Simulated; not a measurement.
# I(V) of Ir(111) + 3 layers Zn(0001) / 4.0 Å vacuum / Ir(111)

How does Ir(111) + 3 layers Zn(0001) / 4.0 Å vacuum / Ir(111) conduct as the bias rises, and where does the voltage fall?

Program: an electronic-structure code. Level of theory: plane-wave DFT, PBE, PAW files; density and current solved under bias between two reservoirs (Landauer), atoms on ideal sites; PAW set soft_1. Results are calculated unless marked as measured.

### Step 1. The structure

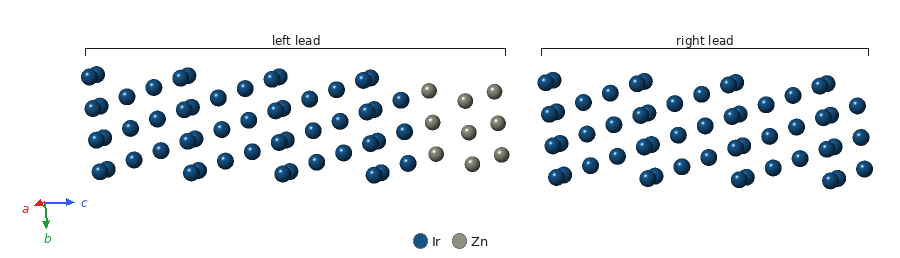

The cell as given, from the side, with the c axis across the page (iridium blue, zinc grey). 1×3×1 cells are drawn. Some periodic images of atoms are drawn too.

The cell holds 25 atoms: 22 Ir and 3 Zn. Cell: a = 2.715 Å, b = 2.715 Å, c = 69.399 Å, α = 90.0°, β = 90.0°, γ = 120.0°. It derives from Ir and Zn. Regions: left lead, 14 atoms (11 Ir and 3 Zn); right lead, 11 atoms (11 Ir). Vacuum lies along c.

### Step 2. Current against voltage

The density is solved on a 8×8 mesh with one point along the slab's normal, since vacuum closes the cell; the transmission takes a finer 18×18 mesh, because tunnelling weighs small parts of the zone. The current is taken at 300 K, and the energy step of 0.036 eV resolves that Fermi function; the density is filled with the wider smearing of 0.1 eV, which the coarser mesh needs. The outer part of each lead acts as a reservoir. Both signs of the bias are run because the two electrodes differ.

input.yaml reads:

```yaml
crystal:
  lattice:
    - [2.7148657757, 0.0, 0.0]
    - [-1.3574328878, 2.3511427296, 0.0]
    - [0.0, 0.0, 69.3993301442]
  atoms:
    - { symbol: Ir, position: [0.0, 0.0, 0.1008655269] }
    - { symbol: Ir, position: [0.3333333333, 0.6666666667, 0.1328064493] }
    - { symbol: Ir, position: [0.6666666667, 0.3333333333, 0.1647473718] }
    - { symbol: Ir, position: [0.0, 0.0, 0.1966882943] }
    - { symbol: Ir, position: [0.3333333333, 0.6666666667, 0.2286292168] }
    - { symbol: Ir, position: [0.6666666667, 0.3333333333, 0.2605701392] }
    - { symbol: Ir, position: [0.0, 0.0, 0.2925110617] }
    - { symbol: Ir, position: [0.3333333333, 0.6666666667, 0.3244519842] }
    - { symbol: Ir, position: [0.6666666667, 0.3333333333, 0.3563929066] }
    - { symbol: Ir, position: [0.0, 0.0, 0.3883338291] }
    - { symbol: Ir, position: [0.3333333333, 0.6666666667, 0.4202747516] }
    - { symbol: Zn, position: [0.6666666667, 0.3333333333, 0.4534137311] }
    - { symbol: Zn, position: [0.3333333333, 0.6666666667, 0.4877507678] }
    - { symbol: Zn, position: [0.6666666667, 0.3333333333, 0.5220878045] }
    - { symbol: Ir, position: [0.0, 0.0, 0.5797252484] }
    - { symbol: Ir, position: [0.3333333333, 0.6666666667, 0.6116661709] }
    - { symbol: Ir, position: [0.6666666667, 0.3333333333, 0.6436070934] }
    - { symbol: Ir, position: [0.0, 0.0, 0.6755480158] }
    - { symbol: Ir, position: [0.3333333333, 0.6666666667, 0.7074889383] }
    - { symbol: Ir, position: [0.6666666667, 0.3333333333, 0.7394298608] }
    - { symbol: Ir, position: [0.0, 0.0, 0.7713707832] }
    - { symbol: Ir, position: [0.3333333333, 0.6666666667, 0.8033117057] }
    - { symbol: Ir, position: [0.6666666667, 0.3333333333, 0.8352526282] }
    - { symbol: Ir, position: [0.0, 0.0, 0.8671935507] }
    - { symbol: Ir, position: [0.3333333333, 0.6666666667, 0.8991344731] }
kpoints:
  mp_grid: { grid: [8, 8, 1] }
hamiltonian:
  xc: pbe
  pseudopotentials: { kind: paw, paw: { folder: soft_1 } }
scf:
  occupations: { method: fermi_dirac, width: 0.1 }
  max_iter: 80
output:
  current_voltage:
    leads: [[4, 5], [18, 19]]
    bias: [0.5, -0.5, 1.0, -1.0]
    kmesh: [18, 18]
    de: 0.036
    electrode_ends: [13, 14]
  write_potential: true
  write_density: true
  volumetric_format: npy
  elf: true
```

Launch:

```console
$ dft run input.yaml --threads 4 --pin off --max-ram 15360MiB --backend cpu --events-out ev --progress --plain --runs-dir out
```

Numbers of over 12 decimals in the logs are rounded to 6 here.

Log:

```text
Engine: dft, aarch64-unknown-linux-gnu
Pseudopotentials: kind: paw
Pseudopotential: Ir, paw, valence charge 17, recommended cutoff 420 eV (normal), soft_1/Ir.paw
Pseudopotential: Zn, paw, valence charge 12, recommended cutoff 420 eV (normal), soft_1/Zn.paw
Functional definition: PBE
  parameter kappa = 0.804
  parameter beta = 0.066725
  exchange = pbe_x(kappa = kappa, mu = beta*pi^2/3)
  correlation = pbe_c(beta = beta)
Crystal: 25 atoms, lattice volume = 442.978 Å³
Basis set: ecut = 420 eV, 8745 PW (Γ)
Bands: 246, of which v1, the nominal top of the filled ones, is band 205 counted from 1 (204 counted from 0)
Symmetry: 6 space group operations
Space group: P3m1 (ITA 156), of the structure as read, at distance tolerance 7.6e-5 Å
k-points: 10 of 64 (time reversal used)
Non-local potential: Ir, projectors of the file, l = 0: 3, l = 1: 2, l = 2: 2, l = 3: 1
Non-local potential: Zn, projectors of the file, l = 0: 2, l = 1: 2, l = 2: 3, l = 3: 1
PAW form: soft (Blöchl's): semilocal exchange-correlation on the pseudo side does not see the compensation charge
PAW one-centre angular grid: Ir, 590 points (default); XC on 64 Gauss nodes
PAW one-centre angular grid: Zn, 590 points (default); XC on 64 Gauss nodes
Initial wavefunctions: pseudopotential atomic-orbital guess
Functional: x = pbe(κ = 0.804, μ = 0.219515), c = pbe(β = 0.066725)
SCF iter   1: F=—  HF=-272568.588441 eV  |F-HF|=—  |Δ(HF+E_count)|=         —  Δρ=4.74e-2  dr2=2.44e2  ethr=3.10e-3  ⟨swp⟩=6.9  Hψ=9729  notcnv=0  defer=38
preconditioner: auto → LDOS  [metal: Δε(μ)=0.023 eV  Ē_g=7.112 eV  σ=0.100 eV  W_gap=0.06  n_scr=100 (ndim 8)  ℏωp=27.0 eV  f_vac=0.170  D(μ)=29.44/eV (n_scr^D=370)  β→1.0]
SCF iter   2: F=—  HF=-272566.634242 eV  |F-HF|=—  |Δ(HF+E_count)|=    1.95e0  Δρ=4.10e-2  dr2=2.96e1  ethr=3.10e-3  ⟨swp⟩=4.2  Hψ=5276  notcnv=0  defer=100
SCF iter   3: F=—  HF=-272564.883020 eV  |F-HF|=—  |Δ(HF+E_count)|=    1.75e0  Δρ=2.09e-2  dr2=1.78e0  ethr=3.10e-3  ⟨swp⟩=2.8  Hψ=4319  notcnv=0  defer=95
SCF iter   4: F=—  HF=-272564.351693 eV  |F-HF|=—  |Δ(HF+E_count)|=   5.31e-1  Δρ=5.29e-3  dr2=3.11e-1  ethr=4.35e-4  ⟨swp⟩=3.1  Hψ=5224  notcnv=0  defer=98
SCF iter   5: F=—  HF=-272564.339009 eV  |F-HF|=—  |Δ(HF+E_count)|=   1.27e-2  Δρ=1.65e-3  dr2=8.41e-2  ethr=7.57e-5  ⟨swp⟩=2.0  Hψ=3900  notcnv=0  defer=97
SCF iter   6: F=—  HF=-272564.340379 eV  |F-HF|=—  |Δ(HF+E_count)|=   1.37e-3  Δρ=7.81e-4  dr2=6.23e-3  ethr=2.05e-5  ⟨swp⟩=1.8  Hψ=2894  notcnv=0  defer=97
SCF iter   7: F=—  HF=-272564.339564 eV  |F-HF|=—  |Δ(HF+E_count)|=   8.14e-4  Δρ=2.00e-4  dr2=9.04e-4  ethr=1.52e-6  ⟨swp⟩=2.9  Hψ=3828  notcnv=0  defer=97
SCF iter   8: F=—  HF=-272564.339592 eV  |F-HF|=—  |Δ(HF+E_count)|=   2.79e-5  Δρ=1.56e-4  dr2=1.77e-4  ethr=2.21e-7  ⟨swp⟩=2.3  Hψ=3650  notcnv=0  defer=97
SCF iter   9: F=—  HF=-272564.339601 eV  |F-HF|=—  |Δ(HF+E_count)|=   8.98e-6  Δρ=5.60e-5  dr2=3.12e-5  ethr=4.33e-8  ⟨swp⟩=2.9  Hψ=3669  notcnv=0  defer=97
SCF iter  10: F=—  HF=-272564.340027 eV  |F-HF|=—  |Δ(HF+E_count)|=   4.26e-4  Δρ=2.13e-5  dr2=6.62e-6  ethr=7.61e-9  ⟨swp⟩=2.3  Hψ=3835  notcnv=0  defer=97
SCF iter  11: F=—  HF=-272564.340027 eV  |F-HF|=—  |Δ(HF+E_count)|=   4.59e-7  Δρ=9.94e-6  dr2=1.37e-6  ethr=1.61e-9  ⟨swp⟩=2.2  Hψ=3587  notcnv=0  defer=97
SCF iter  12: F=—  HF=-272564.340027 eV  |F-HF|=—  |Δ(HF+E_count)|=   1.05e-7  Δρ=4.24e-6  dr2=3.18e-7  ethr=3.33e-10  ⟨swp⟩=2.3  Hψ=3737  notcnv=0  defer=97
SCF iter  13: F=-272564.340027 eV  HF=-272564.340027 eV  |F-HF|=3.68e-8  |Δ(HF+E_count)|=   3.21e-8  Δρ=1.39e-6  dr2=3.88e-8  ethr=2.44e-11  ⟨swp⟩=15.6  Hψ=8458  notcnv=0
SCF 1 converged in 13 iterations: F = -272564.340027 eV  dr2 = 3.88e-8
  greatest PAW one-centre occupation: 1.000 electrons in one spin orbital (limit 2), on the Ir atom at site 2 (counted from 0), in its partial waves of l = 0
bias +0 V, iteration  1: dr2 3.60e-2 eV, mean Fermi level 18.1784 eV
bias +0 V, iteration  2: dr2 2.05e-3 eV, mean Fermi level 18.1807 eV
bias +0 V, iteration  3: dr2 5.88e-4 eV, mean Fermi level 18.1798 eV
bias +0 V, iteration  4: dr2 4.09e-5 eV, mean Fermi level 18.1801 eV
bias +0 V, iteration  5: dr2 3.47e-6 eV, mean Fermi level 18.1802 eV
bias +0 V, iteration  6: dr2 1.17e-6 eV, mean Fermi level 18.1803 eV
bias +0 V, iteration  7: dr2 1.23e-7 eV, mean Fermi level 18.1803 eV
bias +0 V, iteration  8: dr2 1.86e-8 eV, mean Fermi level 18.1803 eV
bias +0.5 V, iteration  1: dr2 1.36e3 eV, mean Fermi level 18.1691 eV
bias +0.5 V, iteration  2: dr2 4.46e2 eV, mean Fermi level 18.1770 eV
bias +0.5 V, iteration  3: dr2 1.11e0 eV, mean Fermi level 18.1766 eV
bias +0.5 V, iteration  4: dr2 3.69e-1 eV, mean Fermi level 18.1736 eV
bias +0.5 V, iteration  5: dr2 2.13e-2 eV, mean Fermi level 18.1649 eV
bias +0.5 V, iteration  6: dr2 2.77e-3 eV, mean Fermi level 18.1661 eV
bias +0.5 V, iteration  7: dr2 9.39e-5 eV, mean Fermi level 18.1665 eV
bias +0.5 V, iteration  8: dr2 9.40e-6 eV, mean Fermi level 18.1664 eV
bias +0.5 V, iteration  9: dr2 8.84e-7 eV, mean Fermi level 18.1664 eV
bias +0.5 V, iteration 10: dr2 1.32e-7 eV, mean Fermi level 18.1664 eV
bias +0.5 V, iteration 11: dr2 2.76e-8 eV, mean Fermi level 18.1664 eV
bias -0.5 V, iteration  1: dr2 1.75e-1 eV, mean Fermi level 18.1953 eV
bias -0.5 V, iteration  2: dr2 1.21e-2 eV, mean Fermi level 18.1988 eV
bias -0.5 V, iteration  3: dr2 4.95e-4 eV, mean Fermi level 18.1999 eV
bias -0.5 V, iteration  4: dr2 2.44e-5 eV, mean Fermi level 18.2003 eV
bias -0.5 V, iteration  5: dr2 8.93e-6 eV, mean Fermi level 18.1998 eV
bias -0.5 V, iteration  6: dr2 2.15e-6 eV, mean Fermi level 18.1999 eV
bias -0.5 V, iteration  7: dr2 4.92e-7 eV, mean Fermi level 18.1999 eV
bias -0.5 V, iteration  8: dr2 7.46e-8 eV, mean Fermi level 18.2000 eV
bias +1 V, iteration  1: dr2 1.31e0 eV, mean Fermi level 18.1460 eV
bias +1 V, iteration  2: dr2 2.61e-1 eV, mean Fermi level 18.1517 eV
bias +1 V, iteration  3: dr2 4.65e-2 eV, mean Fermi level 18.1587 eV
bias +1 V, iteration  4: dr2 1.93e-3 eV, mean Fermi level 18.1607 eV
bias +1 V, iteration  5: dr2 1.35e-3 eV, mean Fermi level 18.1593 eV
bias +1 V, iteration  6: dr2 4.31e-5 eV, mean Fermi level 18.1597 eV
bias +1 V, iteration  7: dr2 6.05e-6 eV, mean Fermi level 18.1598 eV
bias +1 V, iteration  8: dr2 6.11e-7 eV, mean Fermi level 18.1598 eV
bias +1 V, iteration  9: dr2 2.19e-7 eV, mean Fermi level 18.1598 eV
bias +1 V, iteration 10: dr2 1.08e-8 eV, mean Fermi level 18.1598 eV
bias -1 V, iteration  1: dr2 1.38e0 eV, mean Fermi level 18.2031 eV
bias -1 V, iteration  2: dr2 7.50e-2 eV, mean Fermi level 18.2136 eV
bias -1 V, iteration  3: dr2 1.07e-2 eV, mean Fermi level 18.2165 eV
bias -1 V, iteration  4: dr2 4.62e-4 eV, mean Fermi level 18.2172 eV
bias -1 V, iteration  5: dr2 1.00e-3 eV, mean Fermi level 18.2160 eV
bias -1 V, iteration  6: dr2 7.42e-5 eV, mean Fermi level 18.2163 eV
bias -1 V, iteration  7: dr2 2.21e-5 eV, mean Fermi level 18.2167 eV
bias -1 V, iteration  8: dr2 7.50e-7 eV, mean Fermi level 18.2167 eV
bias -1 V, iteration  9: dr2 1.10e-7 eV, mean Fermi level 18.2167 eV
bias -1 V, iteration 10: dr2 6.59e-9 eV, mean Fermi level 18.2167 eV
transmission: 179 of 1776 steps passed
transmission: 356 of 1776 steps passed
[...]
transmission: 1776 of 1776 steps passed
WARN: The output density's exchange-correlation potential varies sharply where the density is thin. Do not read a vacuum level from v_tot or v_xc, or from such a field of the output density. On a cell that repeats whose density bears no net charge and no dipole along the vacuum's axis use v_es (v_loc + v_h of the components); under efield.dipole_correction with no amplitude use v_es + v_field, which holds any externa [...]
SCF converged after 13 iterations
Free energy (F): -272564.340027 eV
Harris-Foulkes:  -272564.340027 eV  (|F-HF|=3.68e-8)
Internal energy: -272563.382579 eV  (E = F + TS)
E sigma→0 (E₀):  -272563.861303 eV
Entropy (-TS):   -0.957448 eV (-38.298 meV/atom)
Fermi energy:    18.176924 eV
--- Per-component energies (eV) ---
  E_band       = -4227.203933
  E_kinetic    = 12320.756454
  E_local      = -633559.865160  (includes V_loc(G=0)·N_el)
  E_nonlocal   = 6631.028704
  E_hartree    = 311802.274296
  E_xc         = -5300.789986
  E_vxc        = -5800.498478  (∫ρ·V_xc dr)
  E_paw        = -209522.006752  (= ΣΔE_a)
  E_vpaw       = -7423.301073  (= ΣTr[D̂ρ^β])
  E_aug_tail   = 0.006808  (compensation charges beyond the density's cutoff)
  E_ewald      = 245065.213057
  E_smearing   = -0.957448  (= −TS)
  E_closure    = 0.000000  (closes the sum)
  Σ components = -272564.340027   (vs F -272564.340027, Δ=0.00e0)
--- Band table (eV; the first three rows and the last of 10) ---
  k-point 0: bands = [... 201 lower, 16.9312, 16.9454, 16.9454, 16.9472, 16.9472, 16.9538, 16.9538, 17.0035, ... 37 higher]
  k-point 1: bands = [... 201 lower, 16.5831, 16.6129, 16.7425, 16.7864, 16.8085, 16.8184, 16.9207, 17.0612, ... 37 higher]
  k-point 2: bands = [... 201 lower, 16.8039, 16.9354, 16.9938, 17.0273, 17.1402, 17.1492, 17.2253, 17.3477, ... 37 higher]
  k-point 9: bands = [... 201 lower, 18.4772, 18.5120, 18.5321, 18.5977, 18.6793, 18.6907, 18.8039, 18.8558, ... 37 higher]
--- Current–voltage curve ---
  leads      : [4, 5] from 7.00 to 29.17 and [18, 19] from 40.23 to 62.40 Å, reservoirs outside 21.11 and 48.29
  electrodes : end at 36.23 and 40.23 Å
  density    : 272 bands, filled at a thermal energy of 1.000e-1 eV; current at 300 K
  bias (V)   current (A)   every other point   every other energy   edges, levels   drop (V)   electrons moved   misfit (meV)   iterations
        +0      0.0000e0            0.0000e0             0.0000e0        0.0000e0     +0.000            0.00e0           34.9   8
      +0.5     6.3190e-6           7.1288e-6            6.3246e-6       3.9990e-9     +0.471           8.33e-3           34.1   11
      -0.5    -7.1485e-6          -7.2801e-6           -7.1403e-6       1.0540e-8     -0.469          -8.23e-3           36.1   8
        +1     1.2902e-5           1.1934e-5            1.2922e-5       1.8132e-8     +0.929           1.45e-2           32.1   10
        -1    -1.4428e-5          -1.5215e-5           -1.4424e-5       5.9248e-9     -0.940          -1.61e-2           37.2   10
  At 0 V the conductance is 1.4541e-5 S, 2.2781e14 S/m².
```

Elapsed: 15 min, on 4 threads of Arm Neoverse V1, shared host; peak memory 3.4 GiB.

In the SCF lines HF is the Harris–Foulkes energy and dr2 the Hartree energy of the density residual, in eV; the loop may stop once dr2 is under the threshold and the program's other checks hold. Hψ counts applications of the Hamiltonian.

This step gave:

```
free energy                               : -272564.3400 eV
energy at zero smearing                   : -272563.8613 eV
Fermi energy                              : 18.18 eV
conductance at 0 V                        : 2.28e14 S/m²
conductance at 0 V per cell               : 0.1877 G₀
current at 0.5 V                          : 6.32e-6 A
voltage drop at 0.5 V                     : 0.4707 V
current at -0.5 V                         : -7.15e-6 A
voltage drop at -0.5 V                    : -0.4689 V
current at 1 V                            : 1.29e-5 A
voltage drop at 1 V                       : 0.9294 V
current at -1 V                           : -1.44e-5 A
voltage drop at -1 V                      : -0.9397 V
cell area                                 : 6.383 Å²
I/V at the lowest positive bias, per cell : 0.1631 G₀
```

Cell area 6.383 Å². Table of current through one cell, I by bias:

| bias (V) | current through one cell, I (μA) |
| --- | --- |
| -1.000 | -14.4 |
| -0.500 | -7.15 |
| 0.000 | 0 |
| 0.500 | 6.32 |
| 1.000 | 12.9 |

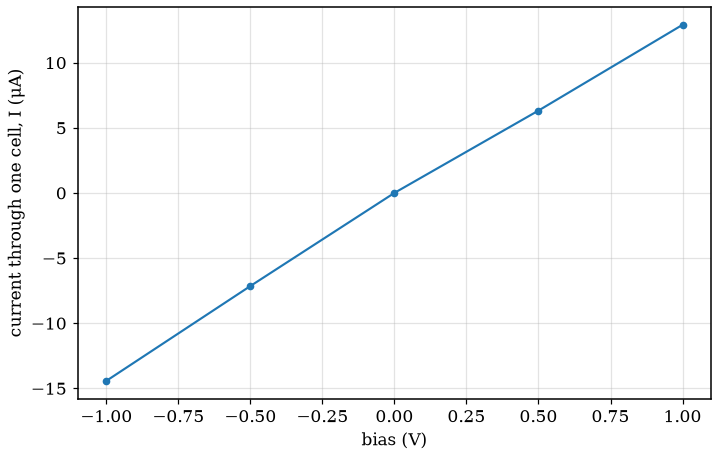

Current through one cell, I, plotted against bias.

Curves for up to five of the biases; the window between the two Fermi levels is ±V/2. Table of transmission per spin, zone mean by energy, zero at the mean Fermi level; read off at these points:

| energy (eV) | 0 V | 0.5 V | -0.5 V | 1 V | -1 V |
| --- | --- | --- | --- | --- | --- |
| -0.60 | - | - | - | 0.158 | 0.147 |
| -0.40 | - | 0.162 | 0.171 | 0.219 | 0.178 |
| -0.25 | 0.161 | 0.150 | 0.240 | 0.213 | 0.167 |
| -0.20 | 0.159 | 0.171 | 0.225 | 0.206 | 0.176 |
| -0.04 | 0.189 | 0.153 | 0.171 | 0.154 | 0.192 |
| 0.00 | 0.183 | 0.156 | 0.148 | 0.162 | 0.189 |
| 0.07 | 0.196 | 0.163 | 0.141 | 0.134 | 0.218 |
| 0.20 | 0.182 | 0.181 | 0.181 | 0.143 | 0.186 |
| 0.32 | - | 0.155 | 0.239 | 0.147 | 0.168 |
| 0.40 | - | 0.143 | 0.196 | 0.161 | 0.186 |
| 0.60 | - | - | - | 0.117 | 0.170 |

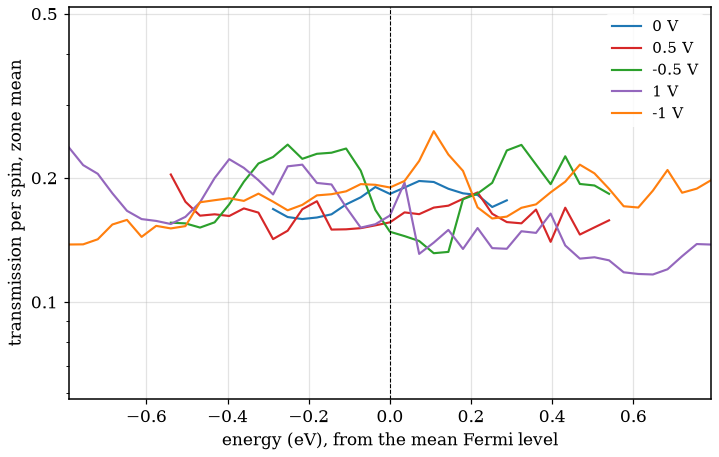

Transmission per spin, zone mean, plotted against energy.

The open channels of the leads at 0 V, zone mean by energy, zero at the Fermi level:

| energy (eV) | channels left | channels right |
| --- | --- | --- |
| -0.288 | 1.45 | 1.45 |
| -0.252 | 1.45 | 1.45 |
| -0.216 | 1.45 | 1.45 |
| -0.180 | 1.41 | 1.41 |
| -0.144 | 1.41 | 1.41 |
| -0.108 | 1.41 | 1.41 |
| -0.072 | 1.49 | 1.49 |
| -0.036 | 1.52 | 1.52 |
| 0.000 | 1.56 | 1.56 |
| 0.036 | 1.65 | 1.65 |
| 0.072 | 1.69 | 1.69 |
| 0.108 | 1.65 | 1.65 |
| 0.144 | 1.73 | 1.73 |
| 0.180 | 1.80 | 1.80 |
| 0.216 | 1.84 | 1.84 |
| 0.252 | 1.78 | 1.78 |
| 0.288 | 1.71 | 1.71 |

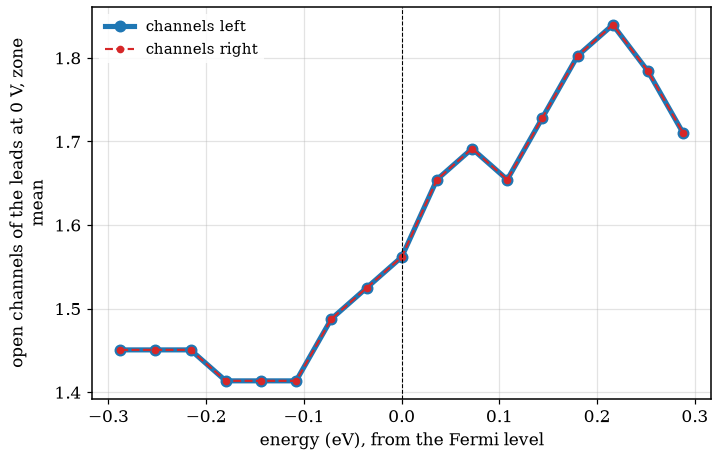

Open channels of the leads at 0 V, zone mean against energy.

Hartree potential energy less that at 0 V, planar mean against z:

| z (Å) | 0.5 V (eV) | -0.5 V (eV) | 1 V (eV) | -1 V (eV) |
| --- | --- | --- | --- | --- |
| 5 | 0.213 | -0.213 | 0.433 | -0.426 |
| 10 | 0.235 | -0.229 | 0.478 | -0.462 |
| 15 | 0.228 | -0.223 | 0.462 | -0.449 |
| 20 | 0.225 | -0.218 | 0.453 | -0.438 |
| 25 | 0.224 | -0.218 | 0.450 | -0.439 |
| 30 | 0.196 | -0.200 | 0.361 | -0.395 |
| 35 | 0.158 | -0.179 | 0.254 | -0.359 |
| 40 | -0.248 | 0.238 | -0.460 | 0.470 |
| 45 | -0.248 | 0.254 | -0.484 | 0.508 |
| 50 | -0.248 | 0.253 | -0.483 | 0.503 |
| 55 | -0.258 | 0.263 | -0.508 | 0.524 |
| 60 | -0.264 | 0.270 | -0.520 | 0.537 |
| 65 | -0.226 | 0.223 | -0.437 | 0.443 |

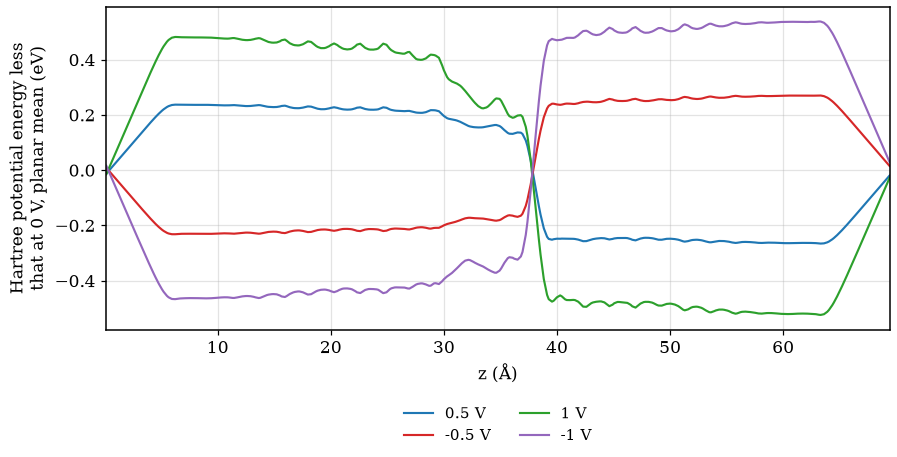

Hartree potential energy less that at 0 V, planar mean, plotted against z.

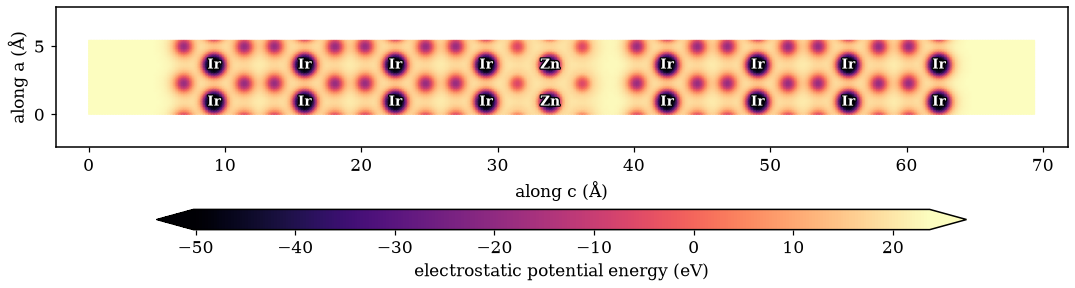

Electrostatic potential energy in the ca plane at fractional y = 0.667, with atoms of Ir and Zn within 0.2 Å of it. With pseudopotentials it is smooth inside the atoms' cores, unlike the true potential.

(Part 1 of 2 ends here.)

[Logs are printed without paths, hosts, clocks, repeated set-up lines and the standing remarks that a program may print on its own settings, such as how far it seeks lower states.]

[Hosts, paths, dates, database ids (printed as entryN), source tags and the programs' standing remarks are cut or masked in the printed files.]
